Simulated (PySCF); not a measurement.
## Electronic structure of C4H9ClGe in real space

Input file:

```
{"job": {"kind": "uv", "xc": "CAM-B3LYP", "basis": "def2-SVPD", "dynamic": true, "nstates": 6, "ntriplets": 0}, "charge": 0, "multiplicity": 1}
C      2.301210    -0.289662    -0.715555
C      1.489561     0.485700     0.008806
Ge    -0.350706     0.029101     0.413002
C     -0.831297    -1.682780    -0.393755
C     -1.491487     1.459842    -0.321169
Cl    -1.049688     3.028086     0.423472
H      1.975459    -1.254252    -1.121922
H      3.335121    -0.000724    -0.937543
H      1.868816     1.441242     0.391371
H     -0.579384     0.009182     1.938291
H     -1.874758    -1.939300    -0.160955
H     -0.184479    -2.484045    -0.007020
H     -0.716746    -1.641073    -1.487185
H     -1.349479     1.554890    -1.406909
H     -2.557134     1.280622    -0.121434
```

Launched as:

```sh
OMP_NUM_THREADS=1 python probes_run.py task.json out
```

Geometry: PBE0-D3(BJ)/def2-SVP.

Theory: PySCF 2.14.0, CAM-B3LYP/def2-SVPD, SCF density, gas phase.

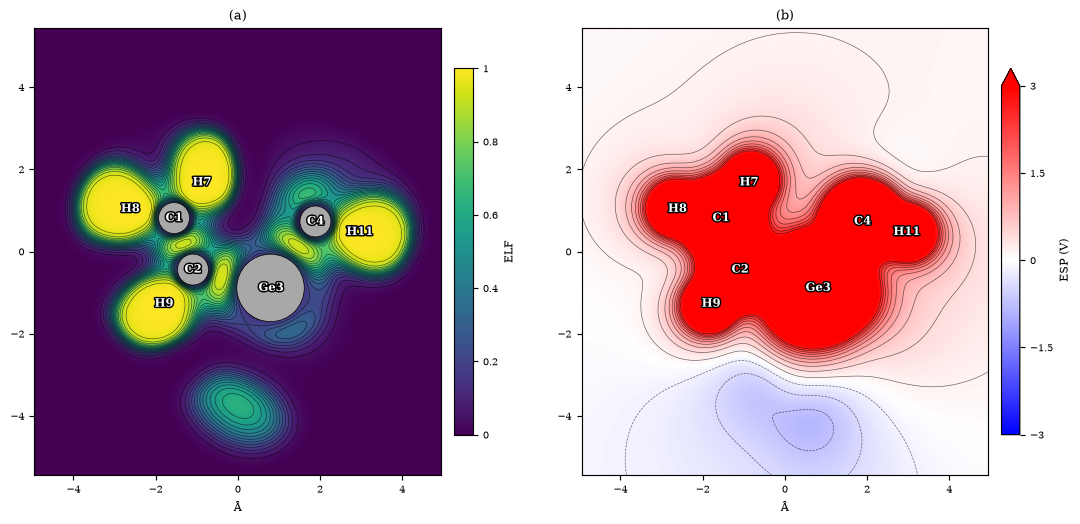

Figure 1. (a) ELF; (b) molecular electrostatic potential on the plane of atoms C1, C2 and H9. Grey discs cover the atomic cores in the ELF map.

> Read the bonding off the picture.

Atoms in the plane: C, Ge and H.
C–C (1.34 Å): the ELF peaks at about 0.90 between the atoms: a short, multiple covalent bond.
C–Ge (1.94 Å): the ELF peaks at about 0.95 in the valence shell of C, 0.7 Å from its nucleus, and is about 0.70 at the midpoint.
C–H (1.10 Å): the ELF climbs to about 1 towards the hydrogen, as it does in any bond to H: a covalent bond by its length.
In this plane, outside the dense part of the molecule, the potential is most negative (−0.8 V) near Cl6, which lies off the plane.

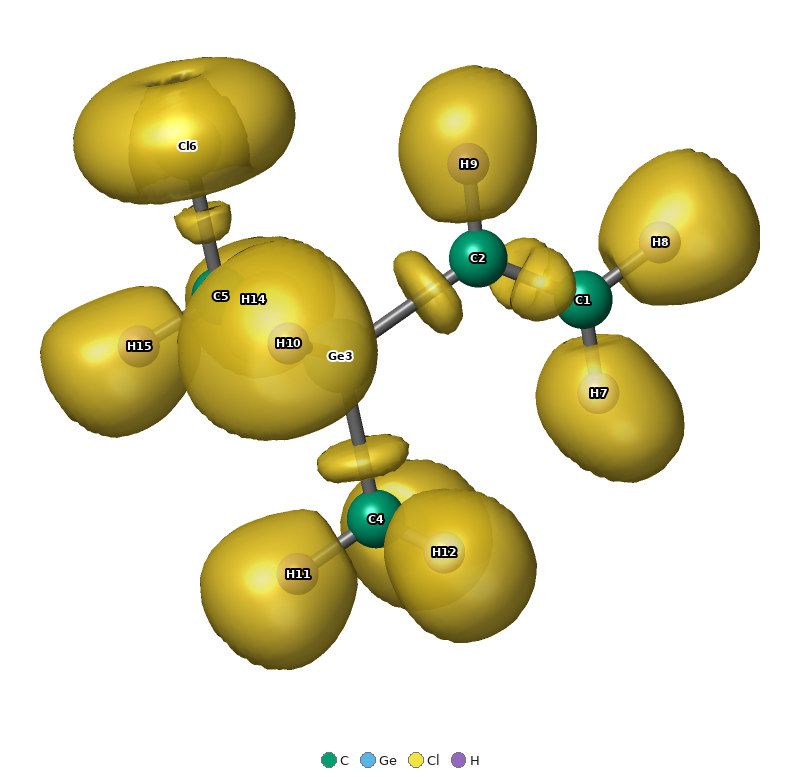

Figure 2. Isosurface of the ELF at 0.8 (yellow), seen across its widest extent. Core shells and regions of very low density are left out.

> Identify the bonds, lone pairs and shells in this picture.

The surface consists of one region between bonded C–C atoms (shared pairs), one region between bonded C–Cl atoms (shared pairs), nine regions around hydrogen nuclei, three lobes of the valence shell of C pointing towards Ge (polar bonds) and one ring or bowl of non-bonding electrons around Cl.


 C–Cl (1.79 Å): the ELF peaks at about 0.90 between the atoms: a covalent bond.

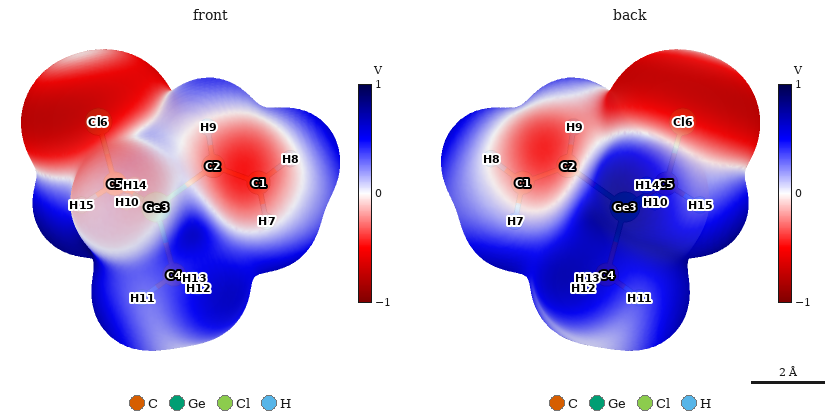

Figure 3. The molecular electrostatic potential painted on the density surface at 0.001 e/bohr³, seen from the front and from behind; red is negative and blue positive.

> Describe the electrostatic potential map.

The most negative region (about −0.7 V) lies over Cl6, the most positive (about +0.8 V) over Ge3, H14 and H15.

> What dipole moment does the calculation give?

Its dipole moment is 2.39 D.

The TDDFT CAM-B3LYP/def2-SVPD run behind this (15 atoms in its input) took 62 s (wall time) on one thread of Arm Neoverse V1, with a peak memory of 1.1 GiB. The host was shared, so the time is rough.
